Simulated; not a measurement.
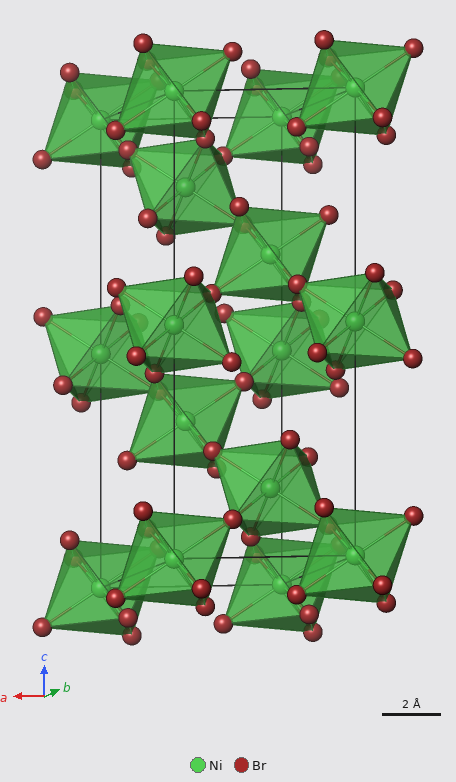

**Figure 1.** The structure as given in the input (polyhedral view of the cell 3 times as large as that of the calculation, set on its symmetry axes, seen at an oblique angle; polyhedra are completed across the faces of the cell).

# Run report: NiBr3, single-point calculation

NiBr3 (R-3c, 8 atoms in the cell), set up with DFT, PBE, plane waves, PAW (unnamed code).

The structure was made by swapping elements on the sites of another compound; it need not be a known phase.

Input:
```yaml
crystal:
  lattice:
    - [3.1899644202, 1.8417268167, 5.5485380793]
    - [-3.1899644202, 1.8417268167, 5.5485380793]
    - [0.0, -3.6834536334, 5.5485380793]
  atoms:
    - { symbol: Ni, position: [0.0, 0.0, 0.0], spin: 0.65 }
    - { symbol: Ni, position: [0.5, 0.5, 0.5], spin: 0.65 }
    - { symbol: Br, position: [0.6098125022, 0.8901874978, 0.25] }
    - { symbol: Br, position: [0.25, 0.6098125022, 0.8901874978] }
    - { symbol: Br, position: [0.8901874978, 0.25, 0.6098125022] }
    - { symbol: Br, position: [0.3901874978, 0.1098125022, 0.75] }
    - { symbol: Br, position: [0.75, 0.3901874978, 0.1098125022] }
    - { symbol: Br, position: [0.1098125022, 0.75, 0.3901874978] }
kpoints:
  mp_grid: { grid: [6, 6, 6] }
hamiltonian:
  xc: pbe
  pseudopotentials: { kind: paw, source: jth }
scf:
  occupations: { method: gaussian, width: 0.1 }
output:
  forces: true
  eigenvalues: true
  stress: true
magnetization:
  spin_polarized: true
```

Run on 1 thread of Arm Neoverse V1, 112 GiB of memory available, shared host.

Launched with:
```bash
dft run input.yaml --threads 1 --pin off --max-ram 2560MiB --backend cpu --events-out ev --progress --plain --runs-dir out
```

Log:
```
Warning: [file] the checks of this Ni dataset prove no rule for summing its radial tables, as where they were carried onto another mesh than they were made on, and Gregory's rule is taken, under which a leading mesh point left out moves its sums only by what lay on the interval it spanned. That does not make them correct, and they differ from Quantum ESPRESSO's on this file; a re-export a fraction of a mesh step off can move them. hamiltonian.pseudopotentials.radial_quadrature: simpson_from_first_knot sums it by `pw.x`'s rule; on a PAW file no value gives `pw.x`'s numbers. What more to know: hamiltonian.pseudopotentials.radial_quadrature, in the input reference
Warning: [file] the checks of this Br dataset prove no rule for summing its radial tables, as where they were carried onto another mesh than they were made on, and Gregory's rule is taken, under which a leading mesh point left out moves its sums only by what lay on the interval it spanned. That does not make them correct, and they differ from Quantum ESPRESSO's on this file; a re-export a fraction of a mesh step off can move them. hamiltonian.pseudopotentials.radial_quadrature: simpson_from_first_knot sums it by `pw.x`'s rule; on a PAW file no value gives `pw.x`'s numbers. What more to know: hamiltonian.pseudopotentials.radial_quadrature, in the input reference
Engine: dft, aarch64-unknown-linux-gnu
Pseudopotentials: kind: paw
Pseudopotential: Ni, paw, valence charge 18, recommended cutoff 2400 eV (normal), Ni.paw
Pseudopotential: Br, paw, valence charge 7, recommended cutoff 300 eV (normal), Br.paw
Functional definition: PBE
  parameter kappa = 0.804
  parameter beta = 0.06672455060314922
  exchange = pbe_x(kappa = kappa, mu = beta*pi^2/3)
  correlation = pbe_c(beta = beta)
Error: memory limit exceeded: the `cold-start seed` phase needs 3.57 GiB against the run's memory maximum of 2.50 GiB; largest carriers: wavefunctions 2.39 GiB, ion tables 0.53 GiB, unmodelled-tail allowance 0.28 GiB, plane-wave basis 0.21 GiB, fft grid 0.06 GiB; this run sums exchange and correlation above basis.xc_grid: 1 (its plan line states the level, which a resume's fixed deck keeps): xc box scratch, where this phase holds it, is freed by typing basis.xc_grid: 1 where that is served, the dense box, on which forces and the stress change with where the atoms sit on the grid; above 1 it holds sets of fields, each of the dense FFT grid's size, one where xc_sum_sets_ram_shed is told, and more where that grid is small for the threads, which a lower --threads can ease, or where more sets divide its points along the first axis more evenly among the threads; basis.xc_grid: 2 can take less where it holds more than four sets; beside a kernel that the sum folds it holds no such fields, which stand under nonlocal-correlation fold; on files that bring a core charge a lower level frees more under converged xc re-evaluation or converged xc re-evaluation excess, where this phase holds it, and far more under ion tables or, behind the SCF, source scf tables, which hold that charge on the exchange–correlation grid, the cube of the level in points for each point of the dense grid (where the key is left out runs that use forces, runs that use the stress, dielectric runs by a finite field, finite-displacement phonons, runs of phonons.displacement_patterns under a GGA or a meta-GGA, phonons by method: dfpt, dielectric runs by the response, runs on support functions, runs on PAW files under a meta-GGA or a hybrid on one, runs at kind: all_electron or under a hybrid on a GGA, runs under a text's formulas of a gradient, and runs on PAW files that evaluate rPW86 or Becke's exchange or LYP's correlation can take a finer level, which can go by the root key accuracy; a number is taken as typed; a frozen pass over a finer state takes that state's level too); a lower level also moves a phonon response's frequencies, a U that a linear-response series measures and a field's Born charges, by the response (dielectric, § Limitations, in the input reference) or by a finite field; with basis.ecutrho_ratio left out a phonons.method: dfpt run under a GGA can take a denser grid at level 1, and more memory; under checkpoint.post_process_only, output.atomic_orbital_hamiltonian's pass stands at its saved state's level: that level is lowered only in the run that saves the state, and a lower --threads takes less chiefly on a dense grid that is small for the threads; a later phase of this entry needs more than this one; a spill directory would not be enough: with 64 of 64 wavefunction blocks spilled the largest phase would still need 3.39 GiB
with nothing else changed it takes a maximum of at least 3.58 GiB, with nothing to spare, and 3.93 GiB leaves up to a tenth: --max-ram 3.93GiB where that set the maximum, else more of the term that did, and with no share typed, where 3.93 GiB is over 0.88 of the host's memory or its container's limit, a share of 0.88 or more that holds the maximum too (--max-ram-frac F), where one does; The budget is ten elevenths of this run's memory maximum, which was set by `override`, `--max-ram`. Only more of that lifts it, as far as the next of its terms, where there is one: `probe`, the memory found free on the host or within its container's limit (plus what this process already holds); `hard-limit-fraction`, `--max-ram-frac`'s share of the host's memory or its container's limit, at most the whole. Or run on fewer --threads (every phase holds memory for each worker), or reduce the deck (k-points, bands, cutoff, basis.xc_grid; a resume cannot: its deck is fixed); --dry-run prints the memory plan (there is none under scf.eigensolver.kind: dense, nor of a phonons: deck that is refused for the q-mesh of its integrals; under relax.cell it leaves out what runs after the relaxation; the manual's page Python interface lists what else it leaves out, under The engine at run.memory_plan())
```

Outcome:

- outcome: refused by the program
- space group (tolerance 0.01 Å): R-3c (167)

Diagnosis:

Settings chosen away from the usual ones: hamiltonian.pseudopotentials set to {"kind": "paw", "source": "jth"}; basis.ecutwfc removed. The program refused the input: “memory limit exceeded: the `cold-start seed` phase needs 3.57 GiB against the run's memory maximum of 2.50 GiB; largest carriers: wavefunctions 2.39 GiB, ion tables 0.53 GiB, unmodelled-tail allowance 0.28 GiB, plane-wave basis 0.21 GiB, fft grid 0.06 GiB …”

Run time: the unnamed-code run behind this (8 atoms in its input) lasted 4 s of wall time on one thread of Arm Neoverse V1. The machine was shared, and the unnamed code was a development build.
